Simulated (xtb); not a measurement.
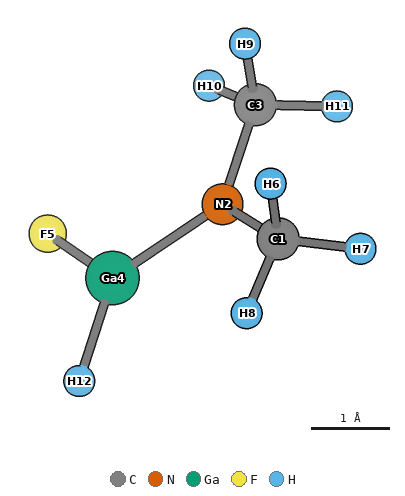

Figure 1. The starting structure (ball-and-stick view, seen at a tilt; atoms are numbered from 1 in the order of the input). Sticks mark near contacts. Bond lengths as drawn: C–H 1.09 to 1.10 Å, C–N 1.45 Å, F–Ga 1.74 Å, Ga–H 1.53 Å and Ga–N 1.83 Å.

**Geometry relaxation, with input and output: C$_{2}$H$_{7}$FGaN (part 1 of 5)**

System: C$_{2}$H$_{7}$FGaN, SMILES C[N](C)[GaH][F].
Method: GFN1-xTB (xtb 6.7.1).

The geometry comes from this level: GFN2-xTB.

## The input (input.xyz)
```
12
C2H7FGaN
C     -0.94001    -1.01429     0.37803
N      0.01213    -0.00786    -0.04594
C      1.24700     0.00792     0.71428
Ga    -0.42928     1.21592    -1.33762
F      0.74195     2.40928    -1.81405
H     -1.21801    -0.88475     1.43102
H     -0.52595    -2.02186     0.25217
H     -1.84281    -0.93026    -0.23434
H      1.06091     0.20537     1.77732
H      1.89463     0.79668     0.31922
H      1.77191    -0.95104     0.62998
H     -1.77247     1.17490    -2.07007
```

Run as:
```bash
xtb input.xyz --ohess vtight -c 0 -u 0 --gfn 1 > out.txt
```

## What the program printed
```
* xtb version 6.7.1
   ID    Z sym.   atoms
    1    6 C      1, 3
    2    7 N      2
    3   31 Ga     4
    4    9 F      5
    5    1 H      6-12

           -------------------------------------------------
          |                Calculation Setup                |
           -------------------------------------------------

          program call               : xtb input.xyz --ohess vtight -c 0 -u 0 --gfn 1
          coordinate file            : input.xyz
          omp threads                :                     1

           -------------------------------------------------
          |                 G F N 1 - x T B                 |
           -------------------------------------------------

      * Hamiltonian:
        H0-scaling (s, p, d)           1.850000    2.250000    2.000000
        zeta-weighting                 0.000000
      * Dispersion:
        s8                             2.400000
        a1                             0.630000
        a2                             5.000000
        s9                             0.000000
      * Repulsion:
        kExp                           1.500000
        rExp                           1.000000
      * Coulomb:
        alpha                          2.000000
        third order                    atomic
        anisotropic                    false
      * Halogen bond correction:
        rad-scale                      1.300000
        damping                        0.440000

          ...................................................
          :                      SETUP                      :
          :.................................................:
          :  # basis functions                  40          :
          :  # atomic orbitals                  39          :
          :  # shells                           25          :
          :  # electrons                        30          :
          :  # halogen bonds                     0          :
          :  max. iterations                   250          :
          :  Hamiltonian                  GFN1-xTB          :
          :  restarted?                      false          :
          :  GBSA solvation                  false          :
          :  PC potential                    false          :
          :  electronic temp.          300.0000000     K    :
          :  accuracy                    1.0000000          :
          :  -> integral cutoff          0.2500000E+02      :
          :  -> integral neglect         0.1000000E-07      :
          :  -> SCF convergence          0.1000000E-05 Eh   :
          :  -> wf. convergence          0.2000000E-04 e    :
          :  Broyden damping             0.4000000          :
          :  net charge                          0          :
          :  unpaired electrons                  0          :
          ...................................................

 iter      E             dE          RMSdq      gap      omega  full diag
   1    -17.7921052 -0.177921E+02  0.673E+00    4.18       0.0  T
   2    -17.8111600 -0.190549E-01  0.411E+00    4.69       1.0  T
   3    -17.8102227  0.937308E-03  0.623E-01    4.26       1.0  T
   4    -17.8124325 -0.220979E-02  0.183E-01    4.58       1.0  T
   5    -17.8127250 -0.292469E-03  0.175E-02    4.50       1.6  T
   6    -17.8127276 -0.266739E-05  0.631E-03    4.50       4.6  T
   7    -17.8127279 -0.262665E-06  0.805E-04    4.50      35.9  T
   8    -17.8127279 -0.207113E-08  0.352E-04    4.50      82.1  T
   9    -17.8127279 -0.213252E-09  0.146E-04    4.50     198.3  T
  10    -17.8127279 -0.107363E-09  0.214E-05    4.50    1349.3  T

   *** convergence criteria satisfied after 10 iterations ***

         #    Occupation            Energy/Eh            Energy/eV
      -------------------------------------------------------------
         1        2.0000           -0.7762345             -21.1224
       ...           ...                  ...                  ...
         9        2.0000           -0.5080685             -13.8252
        10        2.0000           -0.4882250             -13.2853
        11        2.0000           -0.4861189             -13.2280
        12        2.0000           -0.4825424             -13.1306
        13        2.0000           -0.4722691             -12.8511
        14        2.0000           -0.4422994             -12.0356
        15        2.0000           -0.3662866              -9.9672 (HOMO)
        16                         -0.2008408              -5.4652 (LUMO)
        17                         -0.1508930              -4.1060
        18                         -0.1424630              -3.8766
        19                         -0.1275353              -3.4704
        20                         -0.1132522              -3.0818
       ...                                ...                  ...
        39                          0.8791688              23.9234
      -------------------------------------------------------------
                  HL-Gap            0.1654458 Eh            4.5020 eV
             Fermi-level           -0.2835637 Eh           -7.7162 eV

 SCC (total)                   0 d,  0 h,  0 min,  0.012 sec
 SCC setup                      ...        0 min,  0.000 sec (  1.123%)
 Dispersion                     ...        0 min,  0.000 sec (  0.496%)
 classical contributions        ...        0 min,  0.000 sec (  0.225%)
 integral evaluation            ...        0 min,  0.003 sec ( 24.521%)
 iterations                     ...        0 min,  0.003 sec ( 25.542%)
 molecular gradient             ...        0 min,  0.006 sec ( 46.609%)
 printout                       ...        0 min,  0.000 sec (  1.390%)

         :::::::::::::::::::::::::::::::::::::::::::::::::::::
         ::                     SUMMARY                     ::
         :::::::::::::::::::::::::::::::::::::::::::::::::::::
         :: total energy             -17.679707229660 Eh    ::
         :: gradient norm              0.022183610182 Eh/a0 ::
         :: HOMO-LUMO gap              4.502009984870 eV    ::
         ::.................................................::
         :: SCC energy               -17.812727906176 Eh    ::
         :: -> electrostatic           0.050460711730 Eh    ::
         :: repulsion energy           0.136565853072 Eh    ::
         :: dispersion energy         -0.003545176556 Eh    ::
         :: halogen bond corr.         0.000000000000 Eh    ::
         :: add. restraining           0.000000000000 Eh    ::
         :: total charge              -0.000000000000 e     ::
         :::::::::::::::::::::::::::::::::::::::::::::::::::::

      -----------------------------------------------------------
     |                   =====================                   |
     |                        A N C O P T                        |
     |                   =====================                   |
     |               Approximate Normal Coordinate               |
     |                Rational Function Optimizer                |
      -----------------------------------------------------------
      -----------------------------------------------------------
     |                   =====================                   |
     |                        A N C O P T                        |
     |                   =====================                   |
     |               Approximate Normal Coordinate               |
     |                Rational Function Optimizer                |
      -----------------------------------------------------------

          ...................................................
          :                      SETUP                      :
          :.................................................:
          :   optimization level         verytight          :
          :   max. optcycles                   240          :
          :   ANC micro-cycles                  20          :
          :   degrees of freedom                30          :
          :.................................................:
          :   RF solver                   davidson          :
          :   write xtbopt.log                true          :
          :   linear?                        false          :
          :   energy convergence         0.1000000E-06 Eh   :
          :   grad. convergence          0.2000000E-03 Eh/α :
          :   maxmium RF displ.          1.0000000          :
          :   Hlow (freq-cutoff)         0.1000000E-01      :
          :   Hmax (freq-cutoff)         5.0000000          :
          :   S6 in model hess.         20.0000000          :
          ...................................................

generating ANC from exact Hessian ...
Using Lindh-Hessian (1995)
 Shifting diagonal of input Hessian by    8.2587456044829095E-003
 Lowest  eigenvalues of input Hessian
    0.000000    0.000000    0.000000    0.000000    0.000000    0.000000
    0.010000    0.012986    0.015565    0.016377    0.020186    0.024243
    0.033772    0.036528    0.044819    0.075254    0.078313    0.078787
 Highest eigenvalues
    1.094009    1.105766    1.110136    1.134773    1.389995    1.465561

........................................................................
.............................. CYCLE    1 ..............................
........................................................................

 iter      E             dE          RMSdq      gap      omega  full diag
   1    -17.8127279 -0.178127E+02  0.231E-06    4.50       0.0  T
   2    -17.8127279 -0.248690E-13  0.637E-07    4.50   45335.7  T
   3    -17.8127279 -0.106581E-13  0.299E-07    4.50   96603.8  T
     SCC iter.                  ...        0 min,  0.001 sec
     gradient                   ...        0 min,  0.005 sec
 * total energy  :   -17.6797072 Eh     change       -0.1296740E-11 Eh
   gradient norm :     0.0221836 Eh/α   predicted     0.0000000E+00 (-100.00%)
   displ. norm   :     0.1607009 α      lambda       -0.1633205E-02
   maximum displ.:     0.0932154 α      in ANC's #6, #3, #8, ...

........................................................................
.............................. CYCLE    2 ..............................
........................................................................

 iter      E             dE          RMSdq      gap      omega  full diag
   1    -17.8117264 -0.178117E+02  0.411E-02    4.57       0.0  T
   2    -17.8117367 -0.103010E-04  0.204E-02    4.55       1.4  T
   3    -17.8117372 -0.492076E-06  0.801E-03    4.55       3.6  T
   4    -17.8117372 -0.677177E-07  0.400E-03    4.55       7.2  T
   5    -17.8117373 -0.366556E-07  0.489E-04    4.55      59.0  T
   6    -17.8117373 -0.814257E-09  0.584E-05    4.55     494.5  T
   7    -17.8117373 -0.172520E-10  0.758E-06    4.55    3806.6  T
     SCC iter.                  ...        0 min,  0.002 sec
     gradient                   ...        0 min,  0.005 sec
 * total energy  :   -17.6808581 Eh     change       -0.1150886E-02 Eh
   gradient norm :     0.0099169 Eh/α   predicted    -0.8376908E-03 ( -27.21%)
   displ. norm   :     0.1618294 α      lambda       -0.6464781E-03
   maximum displ.:     0.0982730 α      in ANC's #3, #6, #9, ...

........................................................................
.............................. CYCLE    3 ..............................
........................................................................

 iter      E             dE          RMSdq      gap      omega  full diag
   1    -17.8111401 -0.178111E+02  0.299E-02    4.59       0.0  T
   2    -17.8111455 -0.534191E-05  0.144E-02    4.58       2.0  T
   3    -17.8111457 -0.248125E-06  0.567E-03    4.58       5.1  T
   4    -17.8111457 -0.307638E-07  0.283E-03    4.58      10.2  T
   5    -17.8111458 -0.188863E-07  0.318E-04    4.58      90.7  T
   6    -17.8111458 -0.287805E-09  0.439E-05    4.58     657.0  T
   7    -17.8111458 -0.945022E-11  0.689E-06    4.58    4188.1  T
     SCC iter.                  ...        0 min,  0.002 sec
     gradient                   ...        0 min,  0.005 sec
 * total energy  :   -17.6812362 Eh     change       -0.3780635E-03 Eh
   gradient norm :     0.0037183 Eh/α   predicted    -0.3317043E-03 ( -12.26%)
   displ. norm   :     0.0763373 α      lambda       -0.8905574E-04
   maximum displ.:     0.0603618 α      in ANC's #3, #9, #7, ...

........................................................................
.............................. CYCLE    4 ..............................
........................................................................

 iter      E             dE          RMSdq      gap      omega  full diag
   1    -17.8115518 -0.178116E+02  0.794E-03    4.57       0.0  T
   2    -17.8115520 -0.170301E-06  0.323E-03    4.57       8.9  T
   3    -17.8115520 -0.620059E-08  0.147E-03    4.57      19.6  T
   4    -17.8115520 -0.109834E-08  0.299E-04    4.57      96.4  T
   5    -17.8115520 -0.752777E-09  0.638E-05    4.57     452.3  T
   6    -17.8115520 -0.150564E-10  0.815E-06    4.57    3542.8  T
     SCC iter.                  ...        0 min,  0.002 sec
     gradient                   ...        0 min,  0.005 sec
 * total energy  :   -17.6813039 Eh     change       -0.6774642E-04 Eh
   gradient norm :     0.0028480 Eh/α   predicted    -0.4478830E-04 ( -33.89%)
   displ. norm   :     0.1253214 α      lambda       -0.1050484E-03
   maximum displ.:     0.1002982 α      in ANC's #3, #7, #2, ...

........................................................................
.............................. CYCLE    5 ..............................
........................................................................

 iter      E             dE          RMSdq      gap      omega  full diag
   1    -17.8123093 -0.178123E+02  0.109E-02    4.55       0.0  T
   2    -17.8123097 -0.447625E-06  0.402E-03    4.55       7.2  T
   3    -17.8123097 -0.297416E-07  0.236E-03    4.55      12.2  T
   4    -17.8123097 -0.104336E-07  0.502E-04    4.55      57.6  T
   5    -17.8123097 -0.193548E-09  0.941E-05    4.55     306.8  T
   6    -17.8123097 -0.368878E-10  0.760E-06    4.55    3796.1  T
     SCC iter.                  ...        0 min,  0.002 sec
     gradient                   ...        0 min,  0.005 sec
 * total energy  :   -17.6813774 Eh     change       -0.7342888E-04 Eh
   gradient norm :     0.0025499 Eh/α   predicted    -0.5334844E-04 ( -27.35%)
   displ. norm   :     0.1236346 α      lambda       -0.7194902E-04
   maximum displ.:     0.0877387 α      in ANC's #3, #7, #2, ...
```

The xtb run behind this (12 atoms in its input) took 0.98 s on one thread of Intel Xeon Platinum 8488C (Sapphire Rapids). The host was shared, so the time is rough.
